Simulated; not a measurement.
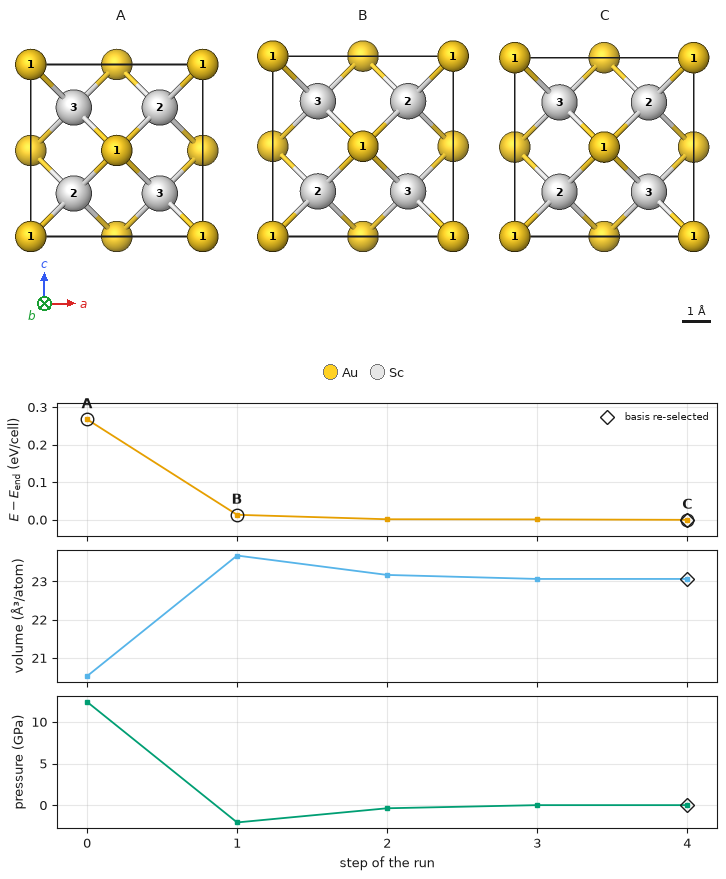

Frames of a relaxation of solid Sc2Au (a generated structure, set up in Fm-3m), marked on the history of the run. Style: ball-and-stick. Shown: the conventional cell (4 times the calculation's cell), along the b axis. Lengths and directions refer to the drawn axes.

The start is a swapped structure.

Computed with DFT, PAW plane waves, PBEsol.

Input
```yaml
crystal:
  lattice:
    - [0.0, 3.134265, 3.134265]
    - [3.134265, 0.0, 3.134265]
    - [3.134265, 3.134265, 0.0]
  atoms:
    - { symbol: Au, position: [0.0, 0.0, 0.0] }
    - { symbol: Sc, position: [0.25, 0.25, 0.25] }
    - { symbol: Sc, position: [0.75, 0.75, 0.75] }
  symmetry: { tolerance: 0.0003 }
kpoints:
  mp_grid: { grid: [9, 9, 9], shift: [0, 0, 0] }
magnetization:
  spin_polarized: false
scf:
  occupations: { method: fermi_dirac, width: 0.0585 }
  lower_state_search: "off"
hamiltonian:
  pseudopotentials: { kind: paw }
  xc: pbesol
basis:
  ecutwfc: 420
  fft_grid_basis: typed
relax:
  max_steps: 40
  cell: { p_target: 0.0 }
  f_tol: 0.03
output:
  forces: true
  stress: true
  eigenvalues: true
  bader: true
  populations: true
  elf: true
  write_potential: true
  volumetric_format: npy
  dos:
    e_range: [-12, 8]
    de: 0.05
    projected: { site_lists: { Au: [Au], Sc: [Sc] } }
checkpoint:
  read: saved_state
```

Command:
```bash
dft run input.yaml --threads 2 --pin off --max-ram 3584MiB --backend cpu --events-out ev --progress --plain --runs-dir out
```

What happens along the run?

The atoms keep their places relative to the cell (all moves are under 0.005 Å). The volume changes by +12.4 %, with a = b = c 6.269 → 6.517 Å (+4.0 %). Some distances before and after: Sc2–Sc3 3.134 → 3.259 Å, Au1–Sc2 2.714 → 2.822 Å. The space group stays Fm-3m (No. 225). Over 3 accepted moves (4 points after the start) the energy falls by 0.268 eV per cell of the calculation. All forces vanish by symmetry, so only the cell relaxes. The pressure goes from 12.42 to 0.02 GPa. The SCF was repeated once at an unchanged geometry on a basis and grid sized afresh for the cell, which shifted the energy by 1.1 meV per cell of the calculation at most. The run took 21 s on 2 threads of Arm Neoverse V1, on a shared host, peak memory 0.4 GiB. From step 0 to 1: volume +15.3 %, energy −0.254 eV per cell of the calculation. From step 1 to 4: volume −2.6 %, energy −13.4 meV per cell of the calculation.

```tsv
step	E − E(0), meV/atom	pressure, GPa	volume, Å³/atom	note
0	0.00	12.42	20.527	
1	-84.80	-2.06	23.677	
2	-88.76	-0.36	23.171	
3	-88.89	0.02	23.066	
4	-89.26	0.02	23.066	same geometry, new basis
```
